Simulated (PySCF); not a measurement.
# C$_{4}$H$_{9}$F$_{3}$Si: what the fields show

Input

```
{"job": {"kind": "uv", "xc": "wB97X-D", "basis": "def2-SVPD", "nstates": 8, "ntriplets": 3}, "charge": 0, "multiplicity": 1}
C     -1.722862    -0.590162     0.639366
C     -1.597994     0.359595    -0.543623
C     -0.202363     0.333195    -1.151587
F     -0.195862     1.165173    -2.251722
F      0.031509    -0.913635    -1.689853
Si     1.285234     0.841709    -0.008957
C      2.134361    -0.682505     0.708710
F      0.604496     1.688847     1.192330
H     -1.459552    -1.602483     0.341031
H     -1.072371    -0.279602     1.453369
H     -2.747307    -0.594315     1.002460
H     -2.313121     0.085287    -1.323690
H     -1.799738     1.386544    -0.235557
H      2.105671     1.808794    -0.716863
H      1.420698    -1.375544     1.149045
H      2.682004    -1.223637    -0.056998
H      2.840198    -0.395230     1.482628
```

Run with:

```sh
OMP_NUM_THREADS=1 python probes_run.py task.json out
```

Geometry: GFN2-xTB.

These are results of wB97X-D/def2-SVPD, SCF density, gas phase (PySCF), not measurements.

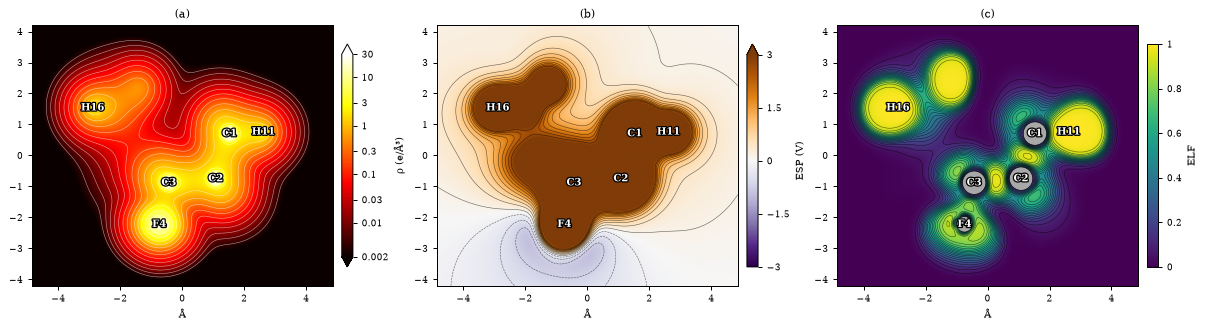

Figure 1. (a) total electron density; (b) molecular electrostatic potential; (c) electron localisation function on the plane of atoms C2, C1 and H11. Grey discs cover the atomic cores in the ELF map.

Question: What do the fields say about this system?

Answer: Atoms in the plane: C, F and H. C–F (1.38 Å): ρ at the midpoint is about 2.1 e/Å³, with its minimum of 1.6 e/Å³ about 0.5 Å from C; the ELF peaks at about 0.85 between the atoms (a shared but strongly polarised pair). C–C (1.52 Å): the density is about 1.6 e/Å³ at the midpoint; the ELF peaks at about 0.95 between the atoms; a shared electron pair. C–H (1.09 Å): the density is about 2 e/Å³ at the midpoint; the ELF climbs to about 1 towards the hydrogen, as it does in any bond to H: a covalent bond by its length. The ELF also peaks beside F4, away from the bonds: lone-pair regions. In this plane, outside the dense part of the molecule, the potential is most negative (−0.9 V) near F4.

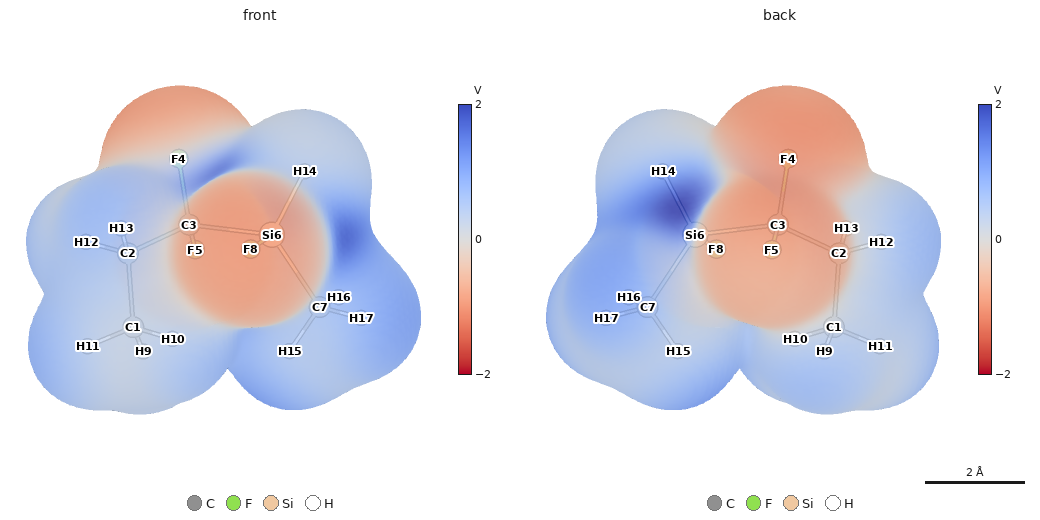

Figure 2. The molecular electrostatic potential painted on the density surface at 0.002 e/bohr³, seen from the front and from behind; the colour scale runs from red (negative) to blue (positive).

Question: Describe the electrostatic potential map.

Answer: The most negative region (about −1.0 V) lies over F4 and F5, the most positive (about +1.7 V) over Si6.

Question: What dipole moment does the calculation give?

Answer: Its dipole moment is 1.86 D.

Timing: the TDDFT wB97X-D/def2-SVPD run behind this (17 atoms in its input) took 1.8 min of wall time on one thread of Intel Xeon at 2.7 GHz, with a peak memory of 1 GiB. The host was shared, so the time is rough.
